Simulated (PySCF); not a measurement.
# Geometry relaxation, with input and output: C3H5OS2 (charge +1)

System: C3H5OS2, charge +1, SMILES O.c1c[s+]cs1.
Method: PBE0-D3(BJ)/def2-SVP geometry optimisation, gas phase (PySCF 2.14.0).

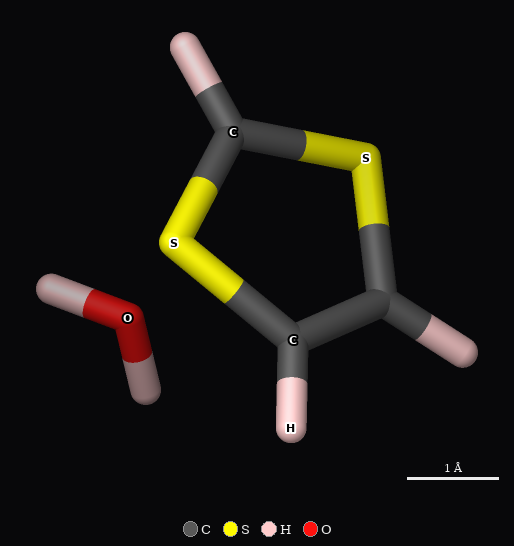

**Figure 1.** The input geometry (stick view, seen at a tilt). Bond lengths as drawn: C–C 1.35 Å, C–H 1.08 Å, C–S 1.67 to 1.71 Å and H–O 0.96 Å.

## Input
```
{"job": {"xc": "PBE0", "basis": "def2-SVP", "d3": "d3bj", "grid": 1, "kind": "geom"}, "charge": 1, "multiplicity": 1}
C     -0.888312     0.332366    -0.435777
C     -0.200685    -0.780989    -0.755962
S      0.943502    -1.328071     0.398334
C      0.622691    -0.101214     1.494912
S     -0.516164     1.049928     1.074854
H     -1.634510     0.794463    -1.057937
H     -0.318237    -1.336912    -1.669930
H      1.149331    -0.046484     2.431785
O      1.815866     1.737902    -0.432707
H      2.011451     1.885887    -1.362370
H      2.385828     2.345046     0.048089
```

The first line tells a small driver script what to run in PySCF; the rest is the geometry in Å.

Machine: 1 CPU thread, shared host.

Launch command:
```bash
OMP_NUM_THREADS=1 python <driver script> task.json out
```

## Log
```
step   0  E = -987.77074822  max force = 0.011768
step   1  E = -987.77242620  max force = 0.001913
step   2  E = -987.77248052  max force = 0.001469
step   3  E = -987.77251705  max force = 0.000586
step   4  E = -987.77252420  max force = 0.000484
step   5  E = -987.77253464  max force = 0.000428
optimisation converged
```

## Trajectory as extended XYZ (Å, eV, eV/Å), 6 frames, from step=0 to step=5
```
11
Properties=species:S:1:pos:R:3:forces:R:3 step=0 energy=-26878.61113
C    -0.8883    0.3324   -0.4358    0.0747   0.2692   0.4438
C    -0.2007   -0.7810   -0.7560    0.3882  -0.1682   0.3099
S     0.9435   -1.3281    0.3983   -0.2434   0.3568   0.1550
C     0.6227   -0.1012    1.4949   -0.3147   0.0150  -0.4981
S    -0.5162    1.0499    1.0749    0.1462  -0.5148  -0.0238
H    -1.6345    0.7945   -1.0579   -0.4442   0.2795  -0.3532
H    -0.3182   -1.3369   -1.6699   -0.0752  -0.3382  -0.5198
H     1.1493   -0.0465    2.4318    0.3312   0.0329   0.6051
O     1.8159    1.7379   -0.4327   -0.1618  -0.1895   0.0446
H     2.0114    1.8859   -1.3624    0.1517   0.1304  -0.0640
H     2.3858    2.3451    0.0481    0.1473   0.1270  -0.0995
11
Properties=species:S:1:pos:R:3:forces:R:3 step=1 energy=-26878.65679
C    -0.9573    0.3301   -0.3802   -0.0673   0.0039  -0.0029
C    -0.1913   -0.7363   -0.7269    0.0321  -0.0120  -0.0309
S     0.9615   -1.2311    0.4366    0.0023  -0.0296  -0.0100
C     0.5539   -0.0831    1.5761    0.0314  -0.0312   0.0172
S    -0.6649    0.9800    1.1735    0.0278   0.0984  -0.0144
H    -1.7284    0.7865   -1.0070    0.0014  -0.0311   0.0423
H    -0.2654   -1.2865   -1.6694    0.0472   0.0330   0.0327
H     1.0746   -0.0259    2.5387   -0.0519  -0.0064  -0.0421
O     1.8601    1.7094   -0.4943   -0.0020   0.0012   0.0341
H     2.0810    1.8630   -1.4200   -0.0105  -0.0100  -0.0196
H     2.4322    2.3320   -0.0296   -0.0105  -0.0163  -0.0064
11
Properties=species:S:1:pos:R:3:forces:R:3 step=2 energy=-26878.65827
C    -0.9559    0.3322   -0.3799    0.0500   0.0289  -0.0372
C    -0.1806   -0.7279   -0.7283   -0.0478  -0.0215  -0.0194
S     0.9645   -1.2314    0.4380   -0.0393   0.0374   0.0063
C     0.5557   -0.0779    1.5713    0.0484   0.0231   0.0475
S    -0.6432    1.0053    1.1599   -0.0249  -0.0755   0.0154
H    -1.7370    0.7778   -1.0005    0.0086   0.0029  -0.0069
H    -0.2469   -1.2752   -1.6716    0.0052   0.0006  -0.0023
H     1.0641   -0.0280    2.5389    0.0054   0.0156   0.0006
O     1.8559    1.7052   -0.4903    0.0058   0.0065  -0.0071
H     2.0722    1.8555   -1.4181   -0.0127  -0.0110   0.0026
H     2.4309    2.3283   -0.0304    0.0012  -0.0070   0.0005
11
Properties=species:S:1:pos:R:3:forces:R:3 step=3 energy=-26878.65926
C    -0.9524    0.3348   -0.3828    0.0122   0.0101  -0.0003
C    -0.1799   -0.7275   -0.7295   -0.0077   0.0038   0.0301
S     0.9624   -1.2282    0.4410    0.0246  -0.0043  -0.0032
C     0.5572   -0.0742    1.5752   -0.0176  -0.0109  -0.0254
S    -0.6499    0.9994    1.1631   -0.0131   0.0050   0.0021
H    -1.7308    0.7823   -1.0049   -0.0011   0.0066  -0.0036
H    -0.2425   -1.2741   -1.6734    0.0072  -0.0032  -0.0030
H     1.0670   -0.0207    2.5417    0.0012   0.0039   0.0073
O     1.8550    1.7038   -0.4895    0.0010   0.0015  -0.0072
H     2.0680    1.8522   -1.4183   -0.0095  -0.0074   0.0055
H     2.4321    2.3266   -0.0320    0.0027  -0.0049  -0.0023
11
Properties=species:S:1:pos:R:3:forces:R:3 step=4 energy=-26878.65946
C    -0.9491    0.3385   -0.3844    0.0004  -0.0207   0.0142
C    -0.1765   -0.7254   -0.7264    0.0073   0.0046  -0.0249
S     0.9673   -1.2236    0.4434   -0.0140   0.0122   0.0028
C     0.5547   -0.0717    1.5767   -0.0014  -0.0007   0.0118
S    -0.6552    0.9990    1.1646    0.0117   0.0113  -0.0010
H    -1.7249    0.7866   -1.0095   -0.0006  -0.0024  -0.0007
H    -0.2357   -1.2724   -1.6704    0.0048   0.0028  -0.0035
H     1.0634   -0.0160    2.5438   -0.0048   0.0011   0.0063
O     1.8538    1.7017   -0.4889   -0.0008  -0.0008  -0.0019
H     2.0626    1.8481   -1.4189   -0.0060  -0.0035   0.0007
H     2.4340    2.3241   -0.0347    0.0033  -0.0040  -0.0039
11
Properties=species:S:1:pos:R:3:forces:R:3 step=5 energy=-26878.65974
C    -0.9449    0.3408   -0.3852   -0.0220  -0.0067  -0.0043
C    -0.1706   -0.7221   -0.7259    0.0165   0.0151  -0.0012
S     0.9698   -1.2175    0.4485   -0.0059  -0.0030   0.0114
C     0.5512   -0.0671    1.5813    0.0068   0.0007   0.0067
S    -0.6574    1.0031    1.1643    0.0060  -0.0015  -0.0078
H    -1.7194    0.7882   -1.0126    0.0003  -0.0020  -0.0012
H    -0.2247   -1.2687   -1.6705    0.0013   0.0046   0.0011
H     1.0562   -0.0104    2.5503   -0.0039  -0.0031   0.0023
O     1.8523    1.6988   -0.4884   -0.0015  -0.0016   0.0009
H     2.0550    1.8429   -1.4199   -0.0026   0.0002  -0.0036
H     2.4369    2.3204   -0.0389    0.0049  -0.0028  -0.0042
```

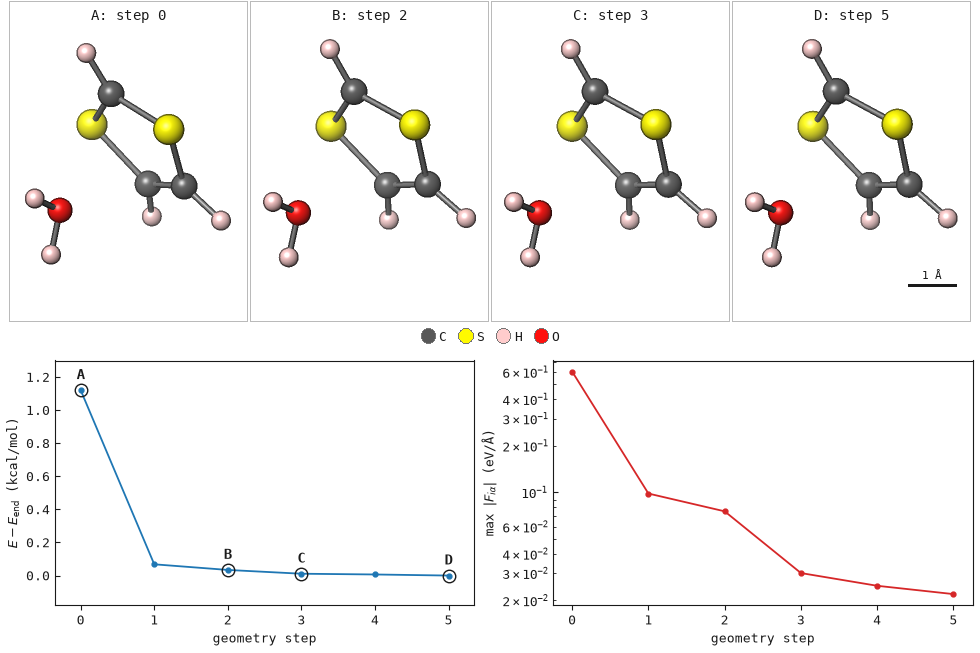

**Figure 2.** Frames of the relaxation (ball-and-stick view, seen at a tilt) above the curves, on which the letters mark them (steps are counted from 0).

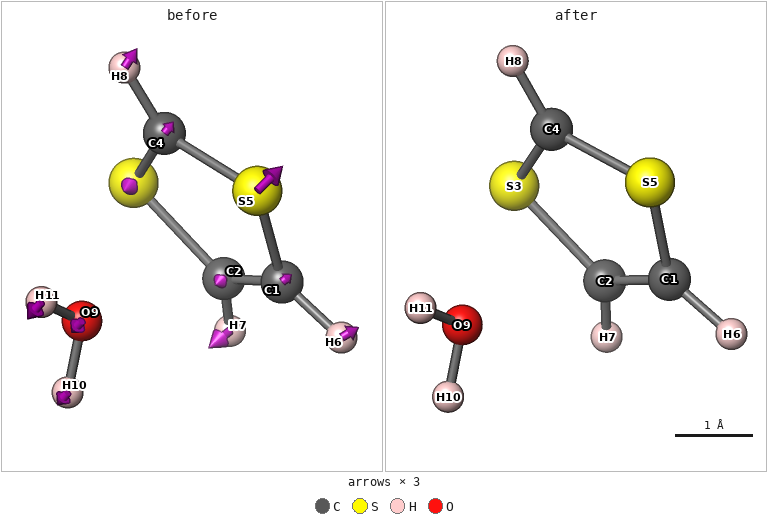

**Figure 3.** Before (left) and after (right) the relaxation, at one scale (ball-and-stick view, seen at a tilt). The pink arrows give the displacements, magnified 3 times. The atom that moves furthest after the best rigid fit is S5 (0.17 Å). Largest moves by element: S 0.17 Å, H 0.14 Å, O 0.09 Å, C 0.07 Å. Among the contacts that change: C1–H6 1.076 → 1.093 Å, C1–C2 1.347 → 1.358 Å, S3–C4 1.676 → 1.668 Å, C4–S5 1.673 → 1.667 Å. Among the angles that change: H10–O9–H11 105.4° → 103.1°. Over 5 geometry steps the energy falls by 1.12 kcal/mol. The largest force component goes from 0.61 to 0.022 eV/Å. (Atoms are counted from 1 in the order of the input.)

## Key numbers

| quantity | value |
| --- | --- |
| outcome | converged |
| total energy | −987.772535 hartree |
| point group | C1 |
| wall time | 29 s |
| peak memory | 0.5 GiB |

Hardware used: one thread of Arm Neoverse V2. The machine was shared with other jobs.
